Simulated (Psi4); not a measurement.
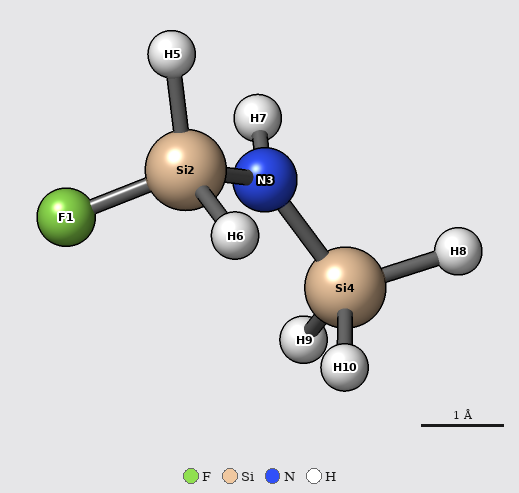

**Figure 1.** The structure (ball-and-stick view, seen at a tilt; atoms are numbered from 1 in the order of the input). Bond lengths as drawn: F–Si 1.60 Å, H–N 1.01 Å, H–Si 1.48 to 1.49 Å and N–Si 1.71 to 1.73 Å.

**Single-point calculation, with input and output: Si$_{2}$NH$_{6}$F**

System: Si$_{2}$NH$_{6}$F, SMILES F[SiH2]N[SiH3].
Method: M06-2X/def2-TZVPD, RKS (Psi4 1.11).

The geometry comes from this level: PBE0-D4/def2-TZVP.

## What the program printed
```
=> Loading Basis Set <=

    Name: DEF2-TZVPD
    Role: ORBITAL
    Keyword: BASIS

         ---------------------------------------------------------
                                   SCF
                              RKS Reference
                        1 Threads,   1525 MiB Core
         ---------------------------------------------------------

  ==> Geometry <==

    Molecular point group: c1
    Full point group: C1

    Geometry (in Angstrom), charge = 0, multiplicity = 1:

       Center              X                  Y                   Z               Mass
    ------------   -----------------  -----------------  -----------------  -----------------
         F           -1.283209493876     0.799685462858    -1.446863525831    18.998403162730
         SI          -0.096709493876     1.107185462858    -0.416063525831    27.976926534650
         N            0.793090506124    -0.289414537142    -0.006063525831    14.003074004430
         SI           0.473090506124    -1.430714537142     1.258536474169    27.976926534650
         H            0.795490506124     2.072585462858    -1.096863525831     1.007825032230
         H           -0.731809493876     1.644785462858     0.805736474169     1.007825032230
         H            1.542590506124    -0.530814537142    -0.640163525831     1.007825032230
         H            1.669790506124    -1.616714537142     2.121436474169     1.007825032230
         H            0.091990506124    -2.764414537142     0.721836474169     1.007825032230
         H           -0.646109493876    -0.877914537142     2.060136474169     1.007825032230

  Running in c1 symmetry.

  Rotational constants: A =      0.38417  B =      0.06828  C =      0.06389 [cm^-1]
  Rotational constants: A =  11517.11546  B =   2047.00237  C =   1915.34028 [MHz]
  Nuclear repulsion =  227.547223708042310

  Charge       = 0
  Multiplicity = 1
  Electrons    = 50
  Nalpha       = 25
  Nbeta        = 25

  ==> Algorithm <==

  SCF Algorithm Type is DF.
  DIIS enabled.
  MOM disabled.
  Fractional occupation disabled.
  Guess Type is SAD.
  Energy threshold   = 1.00e-06
  Density threshold  = 1.00e-06
  Integral threshold = 1.00e-12

  ==> Primary Basis <==

  Basis Set: DEF2-TZVPD
    Blend: DEF2-TZVPD
    Number of shells: 87
    Number of basis functions: 217
    Number of Cartesian functions: 241
    Spherical Harmonics?: true
    Max angular momentum: 3

  ==> DFT Potential <==

   => LibXC <=

    Version 7.1.2

   => Composite Functional: M06-2X <=

    Deriv               =              1
    GGA                 =           TRUE
    Meta                =           TRUE

    Exchange Hybrid     =           TRUE
    MP2 Hybrid          =          FALSE

   => Exchange Functionals <=

    1.0000   XC_HYB_MGGA_X_M06_2X

   => Exact (HF) Exchange <=

    0.5400               HF

   => Correlation Functionals <=

    1.0000   XC_MGGA_C_M06_2X

   => LibXC Density Thresholds  <==

    XC_MGGA_C_M06_2X:  1.00E-12
    XC_HYB_MGGA_X_M06_2X:  1.00E-15

   => Molecular Quadrature <=

    Radial Scheme          =       TREUTLER
    Pruning Scheme         =           NONE
    Nuclear Scheme         =       TREUTLER

    Blocking Scheme        =         OCTREE
    BS radius alpha        =              1
    Pruning alpha          =              1
    Radial Points          =             99
    Spherical Points       =            590
    Total Points           =         556762
    Total Blocks           =           3941
    Max Points             =            256
    Max Functions          =            208
    Weights Tolerance      =       1.00E-15

   => Loading Basis Set <=

    Name: (DEF2-TZVPD AUX)
    Role: JKFIT
    Keyword: DF_BASIS_SCF

  ==> Integral Setup <==

  DFHelper Memory: AOs need 0.188 GiB; user supplied 0.188 GiB.
  SCF_SUBTYPE=INCORE selected. In-core MEM_DF algorithm will be used.
  Using in-core AOs.

  ==> MemDFJK: Density-Fitted J/K Matrices <==

    J tasked:                   Yes
    K tasked:                   Yes
    wK tasked:                   No
    Memory [MiB]:               192
    Algorithm:                 Core
    Schwarz Cutoff:           1E-12
    Mask sparsity (%):       3.1982
    Fitting Condition:        1E-10

   => Auxiliary Basis Set <=

  Basis Set: (DEF2-TZVPD AUX)
    Blend: DEF2-UNIVERSAL-JKFIT
    Number of shells: 162
    Number of basis functions: 518
    Number of Cartesian functions: 616
    Spherical Harmonics?: true
    Max angular momentum: 4

  Cached 12.5% of DFT collocation blocks in 0.848 [GiB].

  Minimum eigenvalue in the overlap matrix is 9.2608815400E-05.
  Reciprocal condition number of the overlap matrix is 8.8297046204E-06.
    Using symmetric orthogonalization.

  ==> Pre-Iterations <==

  SCF Guess: Superposition of Atomic Densities via on-the-fly atomic UHF (no occupation information).

   -------------------------
    Irrep   Nso     Nmo
   -------------------------
     A        217     217
   -------------------------
    Total     217     217
   -------------------------

  ==> Iterations <==

                           Total Energy        Delta E     RMS |[F,P]|

   @DF-RKS iter SAD:  -736.67053728259384   -7.36671e+02   0.00000e+00
   @DF-RKS iter   1:  -737.07028492418556   -3.99748e-01   3.58618e-03 ADIIS/DIIS
   @DF-RKS iter   2:  -736.98917903914548    8.11059e-02   3.91756e-03 ADIIS/DIIS
   @DF-RKS iter   3:  -737.28619568743045   -2.97017e-01   4.51147e-04 ADIIS/DIIS
   @DF-RKS iter   4:  -737.28959187768010   -3.39619e-03   1.25981e-04 ADIIS/DIIS
   @DF-RKS iter   5:  -737.28977266152037   -1.80784e-04   5.87888e-05 DIIS
   @DF-RKS iter   6:  -737.28981949182094   -4.68303e-05   8.61073e-06 DIIS
   @DF-RKS iter   7:  -737.28982102917030   -1.53735e-06   1.28304e-06 DIIS
   @DF-RKS iter   8:  -737.28982108293303   -5.37627e-08   2.86253e-07 DIIS
  Energy and wave function converged.

  ==> Post-Iterations <==

   Electrons on quadrature grid:
      Ntotal   =   49.9999987070 ; deviation = -1.293e-06

    Orbital Energies [Eh]
    ---------------------

    Doubly Occupied:

       1A    -67.045878     2A    -67.019039     3A    -25.227508
       4A    -14.738432     5A     -5.580696     6A     -5.558190
       7A     -3.892575     8A     -3.891548     9A     -3.890908
      10A     -3.869243    11A     -3.868537    12A     -3.868223
      13A     -1.323666    14A     -0.962442    15A     -0.648152
      16A     -0.624008    17A     -0.560576    18A     -0.538433
      19A     -0.537102    20A     -0.497199    21A     -0.443309
      22A     -0.426655    23A     -0.408844    24A     -0.394616
      25A     -0.347274

    Virtual:

      26A      0.008042    27A      0.019605    28A      0.029868
      29A      0.038137    30A      0.054346    31A      0.058411
      32A      0.061250    33A      0.072942    34A      0.086396
      35A      0.093004    36A      0.097028    37A      0.100512
      38A      0.113960    39A      0.116426    40A      0.136630
      41A      0.138170    42A      0.146635    43A      0.160681
      44A      0.165939    45A      0.172112    46A      0.176232
      47A      0.180253    48A      0.193278    49A      0.198643
      50A      0.207655    51A      0.217403    52A      0.225045
      53A      0.240405    54A      0.243721    55A      0.263395
      56A      0.271771    57A      0.275595    58A      0.283509
      59A      0.289327    60A      0.303690    61A      0.305098
      62A      0.318425    63A      0.323411    64A      0.330898
      65A      0.347064    66A      0.349476    67A      0.354360
      68A      0.373815    69A      0.379735    70A      0.390230
      71A      0.400019    72A      0.413663    73A      0.419918
      74A      0.432087    75A      0.442025    76A      0.460755
      77A      0.467074    78A      0.475497    79A      0.481135
      80A      0.492610    81A      0.502326    82A      0.524383
      83A      0.528835    84A      0.538446    85A      0.550347
      86A      0.556196    87A      0.595219    88A      0.610012
      89A      0.613386    90A      0.648468    91A      0.660125
      92A      0.677282    93A      0.679585    94A      0.688989
      95A      0.710522    96A      0.713985    97A      0.732610
      98A      0.738502    99A      0.763775   100A      0.773640
     101A      0.809316   102A      0.813670   103A      0.842000
     104A      0.871951   105A      0.887462   106A      0.915737
     107A      0.959727   108A      1.006538   109A      1.044365
     110A      1.062857   111A      1.074527   112A      1.085169
     113A      1.103582   114A      1.126116   115A      1.141445
     116A      1.158565   117A      1.188492   118A      1.191735
     119A      1.199188   120A      1.202815   121A      1.223850
     122A      1.247195   123A      1.260040   124A      1.261744
     125A      1.290287   126A      1.293544   127A      1.348075
     128A      1.381297   129A      1.391775   130A      1.425508
     131A      1.441292   132A      1.459427   133A      1.486534
     134A      1.524488   135A      1.531049   136A      1.558800
     137A      1.598148   138A      1.605733   139A      1.629118
     140A      1.654660   141A      1.738172   142A      1.749985
     143A      1.821950   144A      1.855977   145A      1.920789
     146A      1.933350   147A      1.940447   148A      1.959224
     149A      1.975095   150A      1.991467   151A      2.043326
     152A      2.075288   153A      2.097360   154A      2.107986
     155A      2.125706   156A      2.139055   157A      2.232403
     158A      2.360066   159A      2.384297   160A      2.398692
     161A      2.422273   162A      2.431273   163A      2.460694
     164A      2.507606   165A      2.547660   166A      2.553098
     167A      2.597088   168A      2.617018   169A      2.689325
     170A      2.835269   171A      2.878453   172A      2.911049
     173A      2.931920   174A      3.001144   175A      3.026552
     176A      3.055324   177A      3.093746   178A      3.180303
     179A      3.370060   180A      3.559727   181A      3.623957
     182A      3.943425   183A      4.077974   184A      4.191572
     185A      4.222995   186A      4.247238   187A      4.276643
     188A      4.386320   189A      4.398894   190A      4.789620
     191A      4.902493   192A      4.951054   193A      5.141729
     194A      5.190189   195A      5.557647   196A      6.392832
     197A      6.433906   198A      6.450179   199A      6.493477
     200A      6.764436   201A      6.796023   202A      6.926053
     203A      6.931826   204A      6.948863   205A      6.962875
     206A      7.032468   207A      7.049954   208A      7.330179
     209A      8.513104   210A      8.516660   211A      8.626390
     212A      8.654385   213A      8.868722   214A     11.443535
     215A     11.897980   216A     32.325423   217A     57.408767

    Final Occupation by Irrep:
              A
    DOCC [    25 ]
    NA   [    25 ]
    NB   [    25 ]

  @DF-RKS Final Energy:  -737.28982108293303

   => Energetics <=

    Nuclear Repulsion Energy =            227.5472237080423099
    One-Electron Energy =               -1473.4480078262895404
    Two-Electron Energy =                 537.9078660968854138
    DFT Exchange-Correlation Energy =     -29.2969030615712995
    Empirical Dispersion Energy =           0.0000000000000000
    VV10 Nonlocal Energy =                  0.0000000000000000
    Total Energy =                       -737.2898210829330310

Computation Completed

Properties will be evaluated at   0.000000,   0.000000,   0.000000 [a0]

Properties computed using the SCF density matrix

 Multipole Moments:

 ------------------------------------------------------------------------------------
     Multipole            Electronic (a.u.)      Nuclear  (a.u.)        Total (a.u.)
 ------------------------------------------------------------------------------------

 L = 1.  Multiply by 2.5417464519 to convert [e a0] to [Debye]
 Dipole X            :         -3.1168263            3.7681617            0.6513354
 Dipole Y            :          2.5998550           -2.7034929           -0.1036380
 Dipole Z            :         -4.9180943            5.1070297            0.1889354
 Magnitude           :                                                    0.6860578

 ------------------------------------------------------------------------------------

	total time  =         72 seconds =       1.20 minutes
```

## Standard output
```
E = -737.289821083
```

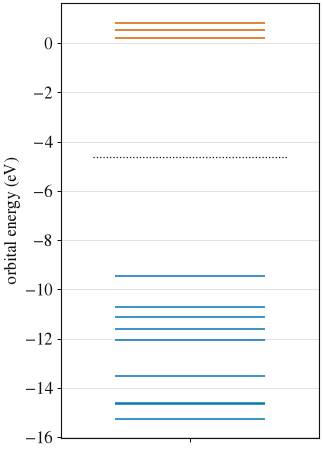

**Figure 2.** Orbital energies near the frontier; the dotted line parts filled from empty levels, and levels within 0.02 eV of each other stand side by side. Highest filled −9.45 eV, lowest empty 0.22 eV, 9.67 eV apart.

This output came from the following input.

## Input (run.py)
```python
import psi4

psi4.set_memory('1600 MB')
psi4.set_num_threads(1)
psi4.core.set_output_file('run.log', False)

mol = psi4.geometry("""
0 1
F     -1.561500     0.994300    -1.776700
Si    -0.375000     1.301800    -0.745900
N      0.514800    -0.094800    -0.335900
Si     0.194800    -1.236100     0.928700
H      0.517200     2.267200    -1.426700
H     -1.010100     1.839400     0.475900
H      1.264300    -0.336200    -0.970000
H      1.391500    -1.422100     1.791600
H     -0.186300    -2.569800     0.392000
H     -0.924400    -0.683300     1.730300
symmetry c1
""")

options = {'basis': 'def2-TZVPD', 'reference': 'rks', 'puream': True, 'scf_type': 'df', 'dft_radial_points': 99, 'dft_spherical_points': 590}
psi4.set_options(options)

e_tot = psi4.energy("M06-2X")
print('E =', round(e_tot, 9))
```

Command:
```bash
python run.py
```

## Results in brief

- outcome: converged
- total energy: −737.289821 hartree
- basis functions: 217
- HOMO: −9.45 eV
- LUMO: 0.22 eV
- dipole moment: 1.74 D
- hardware: 1 thread of AMD EPYC (Zen 5), 16 GiB of memory available, shared host
- wall time: 74 s
- peak memory: 1.3 GiB
